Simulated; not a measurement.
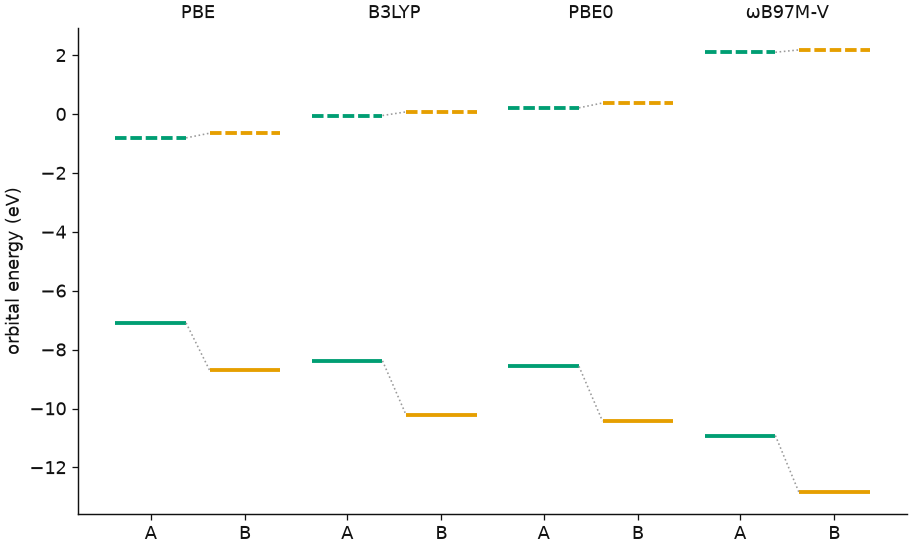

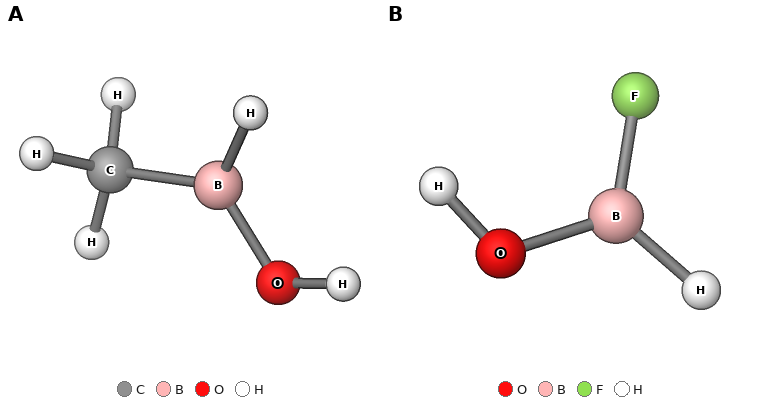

One change: A, CH₅BO (SMILES CBO), becomes B, BH₂OF (SMILES OBF). CH₃ on B is replaced by F. HOMO (solid) and LUMO (dashed) computed in def2-TZVPP at PBE0-D4/def2-TZVP geometries, both minima by their frequencies, gas phase. Empty levels above zero depend strongly on the basis.

What does the change do to HOMO and LUMO?

PBE: the HOMO falls by 1.61 eV, the LUMO rises by 0.16 eV, and the separation goes from 6.29 to 8.06 eV. B3LYP: the HOMO falls by 1.84 eV, the LUMO rises by 0.12 eV, and the separation goes from 8.33 to 10.29 eV. PBE0: the HOMO falls by 1.86 eV, the LUMO rises by 0.16 eV, and the separation goes from 8.78 to 10.81 eV. ωB97M-V: the HOMO falls by 1.93 eV, the LUMO rises by 0.08 eV, and the separation goes from 13.02 to 15.03 eV.

Do the functionals agree on the effect?

They agree on the direction for both levels; the HOMO shift lies between −1.93 and −1.61 eV and the LUMO shift between 0.08 and 0.16 eV, while the separations themselves differ by up to 7.0 eV between functionals.
